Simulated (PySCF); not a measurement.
**BH3O: frequency calculation**

System: BH3O.
Method: RKS PBE0-D4/def2-TZVP, density fitting (PySCF 2.14.0).

The geometry comes from this level: PBE0-D4/def2-TZVP.

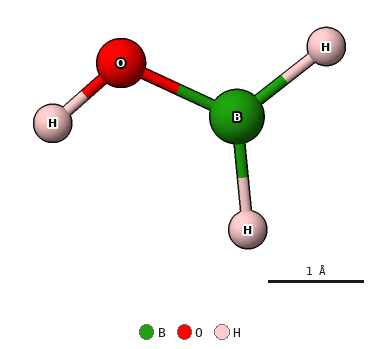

Fig. 1: The structure as given in the input (ball-and-stick view, seen on its broad side).

### Input
```python
import json, numpy as np
from pyscf import gto, scf, dft, mp, cc
EV, BOHR = 27.211386245988, 0.529177210903
mol = gto.M(atom="""
B -0.136285 0.535835 -1.658447
O -1.422475 0.133461 -1.641729
H 0.740399 -0.228262 -1.961614
H 0.076706 1.674275 -1.360009
H -1.539041 -0.787504 -1.888751
""", basis="def2-tzvp", charge=0, spin=0, max_memory=8670, verbose=0)
def mean_field(mol, dm=None):
    mf = dft.RKS(mol, xc="pbe0").density_fit()
    mf.conv_tol = 1e-9; mf.grids.level = 4
    mf.kernel(dm0=dm)
    if not mf.converged: mf = mf.newton().run(mf.mo_coeff, mf.mo_occ)
    assert mf.converged
    return mf
def d4(mol):
    from pyscf.dispersion.dftd4 import DFTD4Dispersion
    real = gto.M(atom=[(mol.atom_pure_symbol(i), mol.atom_coord(i)) for i in range(5)], unit='B', charge=mol.charge, spin=None, basis='def2-svp', verbose=0)
    r = DFTD4Dispersion(real, xc="pbe0", atm=True).get_dispersion(grad=True); return r["energy"], r["gradient"]
def energy_and_gradient(mol, dm=None):
    mf = mean_field(mol, dm); e, g = d4(mol)
    return mf, (mf.e_tot + e) * EV, (mf.nuc_grad_method().kernel()[:5] + g) * EV / BOHR
out = {}
from pyscf.hessian import thermo
mf = mean_field(mol); n = mol.natm; h = mf.Hessian().kernel(); x0 = mol.atom_coords()
for i in range(n):
    for a in range(3):
        g = []
        for s in (1, -1):
            x = x0.copy(); x[i, a] += s * 0.005; g.append(d4(mol.set_geom_(x, unit='B', inplace=False))[1])
        h[i, :, a, :] += (g[0] - g[1]) / 0.01
for i in range(n): h[i, i] -= h[i].sum(0)  # translational sum rule: the analytic Hessian lacks the grid's response
w = thermo.harmonic_analysis(mol, h, imaginary_freq=False)['freq_wavenumber']; r = w[w > 0] * 1.239842e-4; T = [298.15, 498.15, 698.15, 898.15]
print("Vibrations: " + " ".join(f"{a:.2f}" for a in w) + f" cm⁻¹, zero-point energy {r.sum() / 2:.6f} eV")
A = [r.sum() / 2 + 8.617333e-5 * t * np.log(1 - np.exp(-r / 8.617333e-5 / t)).sum() for t in T]
out.update(energy=(mf.e_tot + d4(mol)[0]) * EV, converged=True, hessian=(h.transpose(0, 2, 1, 3).reshape(3 * n, -1) * EV / BOHR**2).round(5).tolist(), temperatures=T, free_energy=A)
out['s2'] = mf.spin_square()[0]; out['nelec'] = mol.nelec
print(f"Total energy {out['energy']:.6f} eV, <S^2> {out['s2']:.4f}")
json.dump(out, open("out.json", "w"), default=float)
```

Machine: 4 threads of Intel Xeon @ 2.50GHz, 180 GiB of memory available, shared host.

Run as:
```bash
OMP_NUM_THREADS=4 python run.py
```

### Log
```
Vibrations: 782.86 884.14 1052.92 1173.09 1183.00 1386.26 2553.70 2656.73 3875.30 cm⁻¹, zero-point energy 0.963854 eV
Total energy -2770.864216 eV, <S^2> 0.0000
```

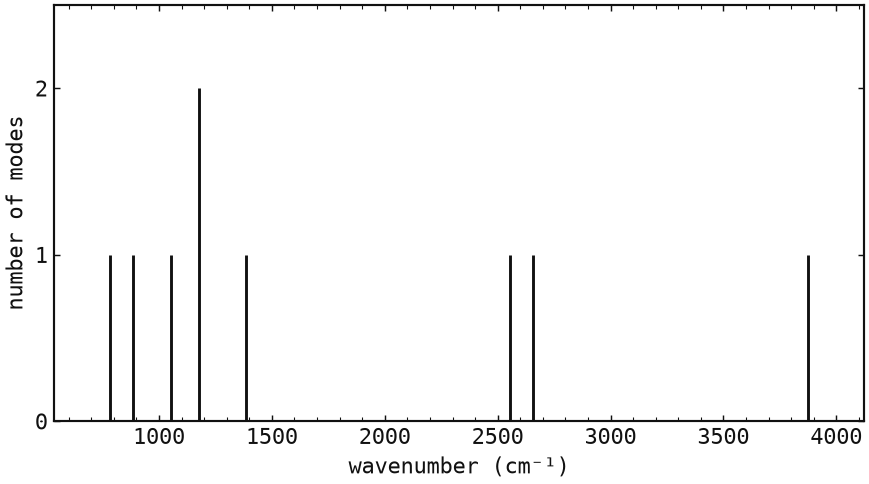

Fig. 2: Harmonic vibrational wavenumbers from the force constants; neighbouring modes closer than 14 cm⁻¹ are counted in one stick. 9 modes from 783 to 3875 cm⁻¹, none imaginary.

### Key numbers

```tsv
quantity	value
outcome	converged
total energy	−2770.8642 eV
wall time	42 s (CPU time 2.2 min)
peak memory	1.1 GiB
```
